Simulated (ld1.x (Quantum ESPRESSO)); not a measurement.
**An ultrasoft potential for thulium, from input to tests**

Task: generate the file, and judge it by its errors in other configurations, its logarithmic derivatives, its ghosts and its cutoff.

The numbers are computed with ld1.x (Quantum ESPRESSO) 7.5 (PBE, scalar-relativistic, spin-unpolarised reference atom).

## (1) The atom and the settings

The settings as typed:

```json
{
 "element": "thulium (Tm, Z = 69)",
 "type": "ultrasoft",
 "frozen core": "[Kr] 4d10",
 "valence charge": "23",
 "reference configuration": "4f12.5 5s2 5p6 5d0.5 6s2 6p0",
 "partial waves": "5s (bound): rcut 1.90, rcutus 2.30 bohr; 6s (bound): rcut 1.90, rcutus 2.30 bohr; 5p (bound): rcut 1.95, rcutus 2.25 bohr; 6p (bound, empty): rcut 1.95, rcutus 2.25 bohr; 5d (bound): rcut 1.50, rcutus 2.05 bohr; 5d channel at 1.15 Ry: rcut 1.50, rcutus 2.05 bohr; 4f (bound): rcut 0.95, rcutus 1.30 bohr; 4f channel at -0.1 Ry: rcut 0.95, rcutus 1.30 bohr",
 "local potential": "all-electron potential smoothed inside 1.00 bohr (lloc = -1)",
 "core correction": "not asked for",
 "augmentation charge": "PSQ, inside the norm-conserving radii"
}
```

## (2) The generation run

Tm.in reads:

```
 &input
   title='Tm', zed=69., rel=1, dft='PBE', iswitch=3,
   config='[Xe] 4f12.5 5d0.5 6s2 6p0',
   nld=4, rlderiv=2.50, eminld=-6.0, emaxld=5.0, deld=0.02
 /
 &inputp
   pseudotype=3, tm=.true., lloc=-1, rcloc=1.00,
   nlcc=.false.,
   which_augfun='PSQ', rmatch_augfun_nc=.true.,
   file_pseudopw='Tm.UPF', file_wfcaegen='ae.wfc', file_wfcncgen='nc.wfc', file_beta='beta', file_chi='chi', file_wfcusgen='us.wfc'
 /
8
5S  1  0   2.00   0.00  1.90  2.30  0.0
6S  2  0   2.00   0.00  1.90  2.30  0.0
5P  2  1   6.00   0.00  1.95  2.25  0.0
6P  3  1   0.00   0.00  1.95  2.25  0.0
5D  3  2   0.50   0.00  1.50  2.05  0.0
5D  3  2   0.00   1.15  1.50  2.05  0.0
4F  4  3  12.50   0.00  0.95  1.30  0.0
4F  4  3   0.00  -0.10  0.95  1.30  0.0
 &test
   configts(1)='4f12.5 5s2 5p6 5d0.5 6s2 6p0'
 /
```

Started as:

```bash
$ ld1.x < Tm.in > Tm.out
```

The output, Tm.out (without the banner and most projector matrices):

```text
     Program LD1 v.7.5
     --------------------------- All-electron run ----------------------------

     Tm
     scalar relativistic calculation

     atomic number is 69.00
     dft =PBE   lsd =0 sic =0 latt =0  beta=0.20 tr2=1.0E-14
     Exchange-correlation= PBE
                           (   1   4   3   4   0   0   0)
     mesh =1269 r(mesh) = 101.07810 a.u. xmin = -7.00 dx = 0.01250
     1 Ry =  13.60569312 eV, c = 137.03599908

     n l     nl                  e(Ry)          e(Ha)          e(eV)
     1 0     1S 1( 2.00)     -4358.1153     -2179.0576    -59295.1793
     2 0     2S 1( 2.00)      -735.4928      -367.7464    -10006.8893
     2 1     2P 1( 6.00)      -649.3574      -324.6787     -8834.9580
     3 0     3S 1( 2.00)      -165.5239       -82.7619     -2252.0673
     3 1     3P 1( 6.00)      -139.4464       -69.7232     -1897.2646
     4 0     4S 1( 2.00)       -32.8269       -16.4135      -446.6334
     4 1     4P 1( 6.00)       -24.2560       -12.1280      -330.0191
     3 2     3D 1(10.00)      -107.2744       -53.6372     -1459.5431
     5 0     5S 1( 2.00)        -4.0857        -2.0429       -55.5891
     5 1     5P 1( 6.00)        -2.1115        -1.0558       -28.7285
     4 2     4D 1(10.00)       -12.8788        -6.4394      -175.2253
     4 3     4F 1(12.50)        -0.4614        -0.2307        -6.2774
     5 2     5D 1( 0.50)        -0.1038        -0.0519        -1.4119
     6 0     6S 1( 2.00)        -0.3119        -0.1560        -4.2437
     6 1     6P 1( 0.00)        -0.0933        -0.0466        -1.2688

     final scf error:  6.1E-15 reached in  39 iterations

     Etot =  -27134.814752 Ry,  -13567.407376 Ha, -369187.962468 eV

     Ekin =   29498.089373 Ry,   14749.044687 Ha,  401341.951727 eV
     Encl =  -66682.139161 Ry,  -33341.069581 Ha, -907256.722215 eV
     Eh   =   10619.137245 Ry,    5309.568623 Ha,  144480.722587 eV
     Exc  =    -569.902209 Ry,    -284.951105 Ha,   -7753.914566 eV

     normalization and overlap integrals

     s(1S/1S) =  1.000000  <r> =   0.0200  <r2> =    0.0005  r(max) =   0.0126
     s(2S/2S) =  1.000000  <r> =   0.0849  <r2> =    0.0085  r(max) =   0.0718
     s(2P/2P) =  1.000000  <r> =   0.0754  <r2> =    0.0069  r(max) =   0.0588
     s(3S/3S) =  1.000000  <r> =   0.2209  <r2> =    0.0558  r(max) =   0.2026
     s(3P/3P) =  1.000000  <r> =   0.2203  <r2> =    0.0563  r(max) =   0.2001
     s(4S/4S) =  1.000000  <r> =   0.4976  <r2> =    0.2796  r(max) =   0.4623
     s(4P/4P) =  1.000000  <r> =   0.5281  <r2> =    0.3174  r(max) =   0.4860
     s(3D/3D) =  1.000000  <r> =   0.1999  <r2> =    0.0469  r(max) =   0.1638
     s(5S/5S) =  1.000000  <r> =   1.2221  <r2> =    1.6831  r(max) =   1.0815
     s(5P/5P) =  1.000000  <r> =   1.4555  <r2> =    2.4172  r(max) =   1.2410
     s(4D/4D) =  1.000000  <r> =   0.5709  <r2> =    0.3784  r(max) =   0.4983
     s(4F/4F) =  1.000000  <r> =   0.7814  <r2> =    0.8309  r(max) =   0.4921
     s(5D/5D) =  1.000000  <r> =   3.2135  <r2> =   13.4077  r(max) =   1.9707
     s(6S/6S) =  1.000000  <r> =   3.8404  <r2> =   16.8379  r(max) =   3.2492
     s(6P/6P) =  1.000000  <r> =   5.6369  <r2> =   36.9426  r(max) =   4.4969

     ------------------------ End of All-electron run ------------------------

     --------------------- Generating US pseudopotential ---------------------

      Generating local potential from pseudized AE potential:
      Matching radius rcloc =   1.0000

      Local pseudo, rcloc= 0.991 Estimated cut-off energy=    25.28 Ry
      Wfc-us  5S rcutus= 2.318  Estimated cut-off energy=    10.66 Ry
      Wfc-us  6S rcutus= 2.318  Estimated cut-off energy=    21.74 Ry
      Wfc-us  5P rcutus= 2.261  Estimated cut-off energy=    16.60 Ry
      Wfc-us  6P rcutus= 2.261  Estimated cut-off energy=    30.47 Ry
      Wfc-us  5D rcutus= 2.046  Estimated cut-off energy=    26.55 Ry
      Wfc-us  5D rcutus= 2.046  Estimated cut-off energy=    30.14 Ry
      Wfc-us  4F rcutus= 1.305  Estimated cut-off energy=    93.69 Ry
      Wfc-us  4F rcutus= 1.305  Estimated cut-off energy=    99.55 Ry

     Q pseudized with Bessel functions
     Expected ecutrho=     611.7136 due to l1=  3   l2=  3

     ------------------- End of pseudopotential generation -------------------

     [... the all-electron block is printed once more ...]


     Computing logarithmic derivative in   2.51472
     Computing logarithmic derivative in   2.51472
     Computing the partial wave expansion
     R is outside the sphere for l=    0 j= 0.00
     R is outside the sphere for l=    0 j= 0.00
     R is outside the sphere for l=    1 j= 0.00
     R is outside the sphere for l=    1 j= 0.00
     R is outside the sphere for l=    2 j= 0.00
     R is outside the sphere for l=    2 j= 0.00
     R is outside the sphere for l=    3 j= 0.00
     R is outside the sphere for l=    3 j= 0.00

     ---------------------- Testing the pseudopotential ----------------------

     Tm
     scalar relativistic calculation

     atomic number is 69.00   valence charge is 23.00
     dft =PBE   lsd =0 sic =0 latt =0  beta=0.20 tr2=1.0E-14
     mesh =1269 r(mesh) = 101.07810 xmin = -7.00 dx = 0.01250

     n l     nl             e AE (Ry)        e PS (Ry)    De AE-PS (Ry)
     4 3     4F   1(12.50)       -0.46138       -0.46134       -0.00004
     1 0     5S   1( 2.00)       -4.08572       -4.08570       -0.00002
     2 1     5P   1( 6.00)       -2.11150       -2.11149       -0.00002
     3 2     5D   1( 0.50)       -0.10377       -0.10377       -0.00000
     2 0     6S   1( 2.00)       -0.31190       -0.31190       -0.00000
     3 1     6P   1( 0.00)       -0.09325       -0.09325       -0.00000

     eps = 5.6E-15  iter =  6

     Etot =  -27134.814752 Ry,  -13567.407376 Ha, -369187.962468 eV
     Etotps =  -442.274573 Ry,    -221.137286 Ha,   -6017.452110 eV

     Ekin =      95.631162 Ry,      47.815581 Ha,    1301.128245 eV
     Encl =   -1227.815759 Ry,    -613.907880 Ha,  -16705.284431 eV
     Ehrt =     427.398271 Ry,     213.699136 Ha,    5815.049717 eV
     Ecxc =     -40.370698 Ry,     -20.185349 Ha,    -549.271333 eV
     Epseu=     302.882452 Ry,     151.441226 Ha,    4120.925692 eV

     ---------------------- End of pseudopotential test ----------------------
```

Run time: 2.7 s. Hardware: 1 thread of Neoverse-V1, shared host. (Generation and the later configuration tests together.)

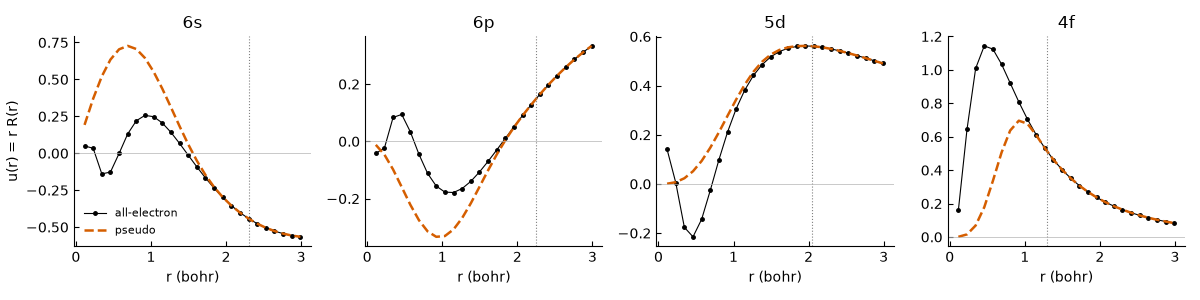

Bound waves of the atom and their pseudo partners (6s, 6p, 5d, 4f), with the matching radii dotted. The curves join 26 sampled radii, too few to resolve the innermost nodes.

## (3) Configuration tests

Tm.test.in reads:

```
 &input
   title='Tm', zed=69., rel=1, dft='PBE', iswitch=2,
   config='[Xe] 4f12.5 5d0.5 6s2 6p0'
 /
 &test
   file_pseudo='Tm.UPF', nconf=8,
   configts(1)='4f12.5 5s2 5p6 5d0.5 6s2 6p0',
   configts(2)='4f13 5s2 5p6 5d0 6s2 6p0',
   configts(3)='4f13 5s2 5p6 5d0 6s1 6p0',
   configts(4)='4f13 5s2 5p6 5d0 6s0 6p0',
   configts(5)='4f12 5s2 5p6 5d1 6s1 6p0',
   configts(6)='4f14 5s2 5p6 5d0 6s0 6p0',
   configts(7)='4f13 5s2 5p6 5d0 6s0 6p1',
   configts(8)='4f12 5s2 5p6 5d0 6s2 6p0'
 /
```

Started as:

```bash
$ ld1.x < Tm.test.in > Tm.test.out
```

Tm.test.out, the pseudopotential blocks, each with the warnings that came before it:

```text
     ---------------------- Testing the pseudopotential ----------------------

     Tm
     scalar relativistic calculation

     atomic number is 69.00   valence charge is 23.00
     dft =PBE   lsd =0 sic =0 latt =0  beta=0.20 tr2=1.0E-14
     mesh =1269 r(mesh) = 101.07810 xmin = -7.00 dx = 0.01250

     n l     nl             e AE (Ry)        e PS (Ry)    De AE-PS (Ry)
     4 3     4F   1(12.50)       -0.46138       -0.46134       -0.00004
     1 0     5S   1( 2.00)       -4.08572       -4.08570       -0.00002
     2 1     5P   1( 6.00)       -2.11150       -2.11149       -0.00002
     3 2     5D   1( 0.50)       -0.10377       -0.10377       -0.00000
     2 0     6S   1( 2.00)       -0.31190       -0.31190       -0.00000
     3 1     6P   1( 0.00)       -0.09325       -0.09325       -0.00000

     eps = 5.6E-15  iter =  6

     Etot =  -27134.814752 Ry,  -13567.407376 Ha, -369187.962468 eV
     Etotps =  -442.274573 Ry,    -221.137286 Ha,   -6017.452110 eV

     Ekin =      95.631162 Ry,      47.815581 Ha,    1301.128245 eV
     Encl =   -1227.815759 Ry,    -613.907880 Ha,  -16705.284431 eV
     Ehrt =     427.398271 Ry,     213.699136 Ha,    5815.049717 eV
     Ecxc =     -40.370698 Ry,     -20.185349 Ha,    -549.271333 eV
     Epseu=     302.882452 Ry,     151.441226 Ha,    4120.925692 eV

     ---------------------- End of pseudopotential test ----------------------

     Warning: n=1, l=0 expected 0 nodes, found 1
     ---------------------- Testing the pseudopotential ----------------------

     Tm
     [...]
     n l     nl             e AE (Ry)        e PS (Ry)    De AE-PS (Ry)
     4 3     4F   1(13.00)       -0.22716       -0.17003       -0.05712  !
     1 0     5S   1( 2.00)       -3.92295       -3.88292       -0.04002  !
     2 1     5P   1( 6.00)       -1.97713       -1.94303       -0.03410  !
     3 2     5D   1( 0.00)       -0.05795       -0.05972        0.00178
     2 0     6S   1( 2.00)       -0.28474       -0.28521        0.00047
     3 1     6P   1( 0.00)       -0.08229       -0.08646        0.00417

     eps = 3.7E-15  iter = 22

     Etot =  -27134.947358 Ry,  -13567.473679 Ha, -369189.766667 eV
     Etotps =  -442.388410 Ry,    -221.194205 Ha,   -6019.000953 eV
     dEtot_ae =      -0.132606 Ry
     dEtot_ps =      -0.113838 Ry,   Delta E=      -0.018768 Ry

     [...]
     ---------------------- End of pseudopotential test ----------------------

     ---------------------- Testing the pseudopotential ----------------------

     Tm
     [...]
     n l     nl             e AE (Ry)        e PS (Ry)    De AE-PS (Ry)
     4 3     4F   1(13.00)       -0.71642       -0.65266       -0.06376  !
     1 0     5S   1( 2.00)       -4.41771       -4.37116       -0.04655  !
     2 1     5P   1( 6.00)       -2.47088       -2.43063       -0.04025  !
     3 2     5D   1( 0.00)       -0.48238       -0.48134       -0.00104
     2 0     6S   1( 1.00)       -0.67366       -0.67216       -0.00150
     3 1     6P   1( 0.00)       -0.40459       -0.40964        0.00506  !

     eps = 1.7E-15  iter = 16

     Etot =  -27134.472786 Ry,  -13567.236393 Ha, -369183.309784 eV
     Etotps =  -441.914065 Ry,    -220.957033 Ha,   -6012.547156 eV
     dEtot_ae =       0.341966 Ry
     dEtot_ps =       0.360507 Ry,   Delta E=      -0.018542 Ry

     [...]
     ---------------------- End of pseudopotential test ----------------------

     Warning: n=3, l=1 expected 1 nodes, found 2
     ---------------------- Testing the pseudopotential ----------------------

     Tm
     [...]
     n l     nl             e AE (Ry)        e PS (Ry)    De AE-PS (Ry)
     4 3     4F   1(13.00)       -1.29020       -1.22298       -0.06722  !
     1 0     5S   1( 2.00)       -4.99841       -4.94496       -0.05345  !
     2 1     5P   1( 6.00)       -3.04736       -3.00032       -0.04704  !
     3 2     5D   1( 0.00)       -0.98717       -0.98111       -0.00607  !
     2 0     6S   1( 0.00)       -1.10751       -1.10307       -0.00444
     3 1     6P   1( 0.00)       -0.76244       -0.76244        0.00000

     eps = 2.7E-15  iter = 15

     Etot =  -27133.583487 Ry,  -13566.791744 Ha, -369171.210254 eV
     Etotps =  -441.027705 Ry,    -220.513853 Ha,   -6000.487614 eV
     dEtot_ae =       1.231265 Ry
     dEtot_ps =       1.246867 Ry,   Delta E=      -0.015602 Ry

     [...]
     ---------------------- End of pseudopotential test ----------------------
```

4 tests gave no usable energy difference (4f12 5s2 5p6 5d1 6s1 6p0; 4f14 5s2 5p6 5d0 6s0 6p0; 4f13 5s2 5p6 5d0 6s0 6p1; 4f12 5s2 5p6 5d0 6s2 6p0); the test run stopped with "negative rho".

Energies count from the reference configuration 4f12.5 5s2 5p6 5d0.5 6s2 6p0; the error is all-electron less pseudo. A star marks tests that logged a warning.

```tsv
valence configuration	charge	ΔE all-electron (eV)	error AE − PS (meV)
4f13 5s2 5p6 5d0 6s2 6p0 *	0	-1.804	-255
4f13 5s2 5p6 5d0 6s1 6p0	+1	4.653	-252
4f13 5s2 5p6 5d0 6s0 6p0 *	+2	16.752	-212
```

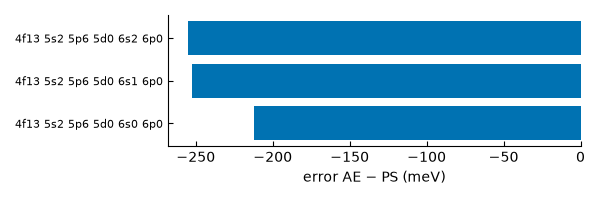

Error of the potential in each test configuration.

## (4) Does it scatter like the atom?

Taken from the files of the generation run. The phase is arctan(r·u′/u) with u = r·R, unwrapped, with energies in Ry. A pole is an energy at which the radial function vanishes at the test radius. The pseudo phase is shifted by a multiple of π to meet the all-electron one at the reference energy. Levels narrower than the energy grid can be missing from the poles. Left out: s, p, where the overlap operator is not positive , so their phases aren't trusted. The last column is the largest difference on the grid between −1 and +1 Ry.

| channel | radius (bohr) | reference (Ry) | poles AE | poles PS | window around the reference with phases within 0.05 rad (Ry) | largest difference near zero (rad) |
| --- | --- | --- | --- | --- | --- | --- |
| d | 2.52 | -0.10 | 1.18 | 1.18 | below 4.0 | 0.000 |
| f | 2.52 | -0.46 | -0.42, 4.78 | -0.42, 4.78 | the whole range | 0.000 |

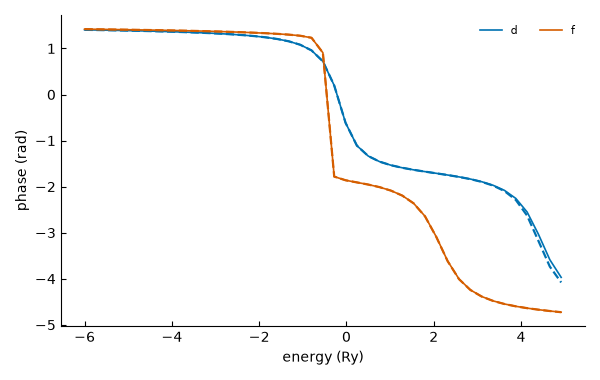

Phases by channel: all-electron solid, pseudo dashed.

## (5) Cutoff and ghost test in a Bessel basis

This step uses the generator's waves and projectors in a separate script. Basis: spherical Bessel functions vanishing at 20 bohr, q² up to the cutoff; potential fixed at the reference.

No cutoffs are read. The overlap operator is not positive in s, p (lowest eigenvalue -0.433), so the test is not defined there. The ghost test is not conclusive.

## (6) Results

| quantity | value |
| --- | --- |
| cutoffs | not determined |
| bound ghosts | not determined |
| largest test error (AE − PS) | -255 meV, for 4f13 5s2 5p6 5d0 6s2 6p0 (one of 2 tests with a warning) (4 tests unsolved) |
| largest phase difference near zero energy, channels read | 0.000 rad |
| lowest eigenvalue of the overlap (Bessel basis) | -0.433 (p) |
| density cutoff estimated by the generator | 612 Ry |

What this shows: The overlap operator is not positive definite in s, p, so a plane-wave run would break down once the basis is large enough. The worst unpolarised test, 4f13 5s2 5p6 5d0 6s2 6p0, is off by 255 meV on 1.8 eV; by total energies transferability rates as poor. The test run broke off, so later configurations gave nothing; the verdict rests on few tests. No cutoffs are read. Ghosts could not be judged. Near zero energy the phases of the channels with partial waves that could be evaluated agree within 0.001 rad.
